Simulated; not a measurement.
**C4H2N (3-cyano propargyl radical): UHF/3-21G**

Aim: the vertical ionisation energy of C4H2N (3-cyano propargyl radical) at UHF/3-21G, from 2 runs. 

The calculation is run with an electronic-structure code.

59 further runs of the same task are left out: 59 set aside as unsound or not needed.

## 1. The molecule

C4H2N: 7 atoms, total charge 0, spin state doublet. SMILES: `[CH2]C#CC#N`. Geometry: relaxed at PBE0-D4/def2-TZVP.

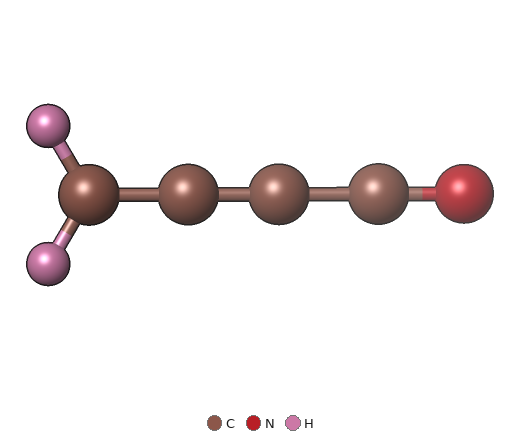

The structure, seen from a chosen angle (carbon brown, nitrogen red, hydrogen pink).

## 2. A single-point energy at UHF/3-21G

File input.yaml:

```yaml
crystal:
  periodic: [false, false, false]
  atoms:
    - {symbol: C, position_ang: [-0.701580, 1.011680, 1.160530]}
    - {symbol: C, position_ang: [-0.142800, 0.206020, 0.236250]}
    - {symbol: C, position_ang: [0.367910, -0.530380, -0.608550]}
    - {symbol: C, position_ang: [0.928280, -1.338610, -1.535550]}
    - {symbol: "N", position_ang: [1.409810, -2.033040, -2.332040]}
    - {symbol: H, position_ang: [-1.626620, 0.732290, 1.650610]}
    - {symbol: H, position_ang: [-0.235000, 1.952040, 1.428770]}
basis:
  gaussian:
    orbitals: 3-21G.json
magnetization:
  spin_polarized: true
  initial_magnetization: 1
accuracy: high
hamiltonian:
  xc: hf
output: {orbitals: {seedname: orbitals}}
```

The basis set 3-21G is read from a file made from the Basis Set Exchange's data (not shown).

On the command line:

```
$ dft run input.yaml --threads 1 --pin off --max-ram 3480MiB --events-out events.jsonl --progress --plain --runs-dir runs
```

The log of the run:

```text
Warning: RAYON_NUM_THREADS=1 ignored (pool sized by the plan → 1); use --threads N
Functional definition: HF
  name "HF"
  exchange = exact_x
  correlation = 0
1099 factors; integrals over basis functions are off by at most 1.6e-8 eV
mean field evaluation 1: about -5597.1838 eV, gradient 2.1e1 eV
mean field evaluation 2: about -5597.6227 eV, gradient 2.1e1 eV
mean field evaluation 4: about -5600.7196 eV, gradient 4.0e0 eV
mean field evaluation 8: about -5601.1480 eV, gradient 1.0e0 eV
mean field evaluation 16: about -5601.3423 eV, gradient 8.8e-2 eV
mean field evaluation 32: about -5599.9081 eV, gradient 3.6e0 eV
mean field -5601.34264525 eV, -205.8455454864 hartree, gradient 1.7e-8 eV, S^2 1.445270; 2 other end points of the search recorded, 0 dependent functions left out
reference -5601.34264525 eV, -205.8455454864 hartree; 17, 16 occupied and 32, 33 virtual orbitals, 1099 factors
Total energy: -5601.34264525 eV, -205.8455454864 hartree
```

Run time: 1.2 s. Hardware: 1 thread of Arm Neoverse V1, shared host; peak memory 0.12 GiB.

## 3. The singlet cation at the same level

File in.yaml:

```yaml
basis:
  gaussian:
    orbitals: 3-21G.json
crystal:
  periodic: [false, false, false]
  atoms:
    - symbol: C
      position_ang: [-0.701580, 1.011680, 1.160530]
    - symbol: C
      position_ang: [-0.142800, 0.206020, 0.236250]
    - symbol: C
      position_ang: [0.367910, -0.530380, -0.608550]
    - symbol: C
      position_ang: [0.928280, -1.338610, -1.535550]
    - symbol: N
      position_ang: [1.409810, -2.033040, -2.332040]
    - symbol: H
      position_ang: [-1.626620, 0.732290, 1.650610]
    - symbol: H
      position_ang: [-0.235000, 1.952040, 1.428770]
total_charge: 1
hamiltonian:
  xc: hf
accuracy: high
output:
  orbitals: {seedname: orbitals}
```

The basis set 3-21G is read from a file made from the Basis Set Exchange's data (not shown).

On the command line:

```
$ dft run in.yaml --threads 1 --pin off --max-ram 3480MiB --events-out events.jsonl --progress --plain --runs-dir runs
```

The log of the run:

```text
Warning: RAYON_NUM_THREADS=1 ignored (pool sized by the plan → 1); use --threads N
[... 4 set-up lines as earlier in the session ...]
1097 factors; integrals over basis functions are off by at most 1.6e-8 eV
mean field evaluation 1: about -5588.5323 eV, gradient 3.3e1 eV
mean field evaluation 2: about -5588.5445 eV, gradient 3.3e1 eV
mean field evaluation 4: about -5591.9247 eV, gradient 4.8e0 eV
mean field evaluation 8: about -5592.0484 eV, gradient 2.4e-1 eV
mean field evaluation 16: about -5583.1855 eV, gradient 3.1e1 eV
mean field -5592.04949239 eV, -205.5040284182 hartree, gradient 8.8e-8 eV, S^2 0.000000; 0 other end points of the search recorded, 0 dependent functions left out
reference -5592.04949239 eV, -205.5040284182 hartree; 16, 16 occupied and 33, 33 virtual orbitals, 1097 factors
Total energy: -5592.04949239 eV, -205.5040284182 hartree
```

Wall time 0.6 s (1 thread of Arm Neoverse V1, shared host); peak memory 0.097 GiB.

## 4. Outcome

Level: UHF/3-21G.

| quantity | value |
| --- | --- |
| doublet C4H2N: total energy | -205.84555 Eh |
| doublet C4H2N: HOMO energy (highest over α and β) | -10.64 eV |
| doublet C4H2N: LUMO energy (lowest over α and β) | 1.66 eV |
| doublet C4H2N: ⟨S²⟩ | 1.445 |
| singlet cation: total energy | -205.50403 Eh |
| singlet cation: HOMO energy | -17.56 eV |
| singlet cation: LUMO energy | -7.55 eV |
| singlet cation: HOMO–LUMO gap | 10.01 eV |
| vertical ionisation energy (to the singlet cation) | 9.293 eV |

What this shows: Removing an electron at fixed nuclei costs 9.29 eV (897 kJ/mol). Only the singlet of the ionised species was computed; a triplet could lie lower. ⟨S²⟩ (doublet C4H2N) is 1.45 where a pure doublet has 0.75: the reference is spin-contaminated.
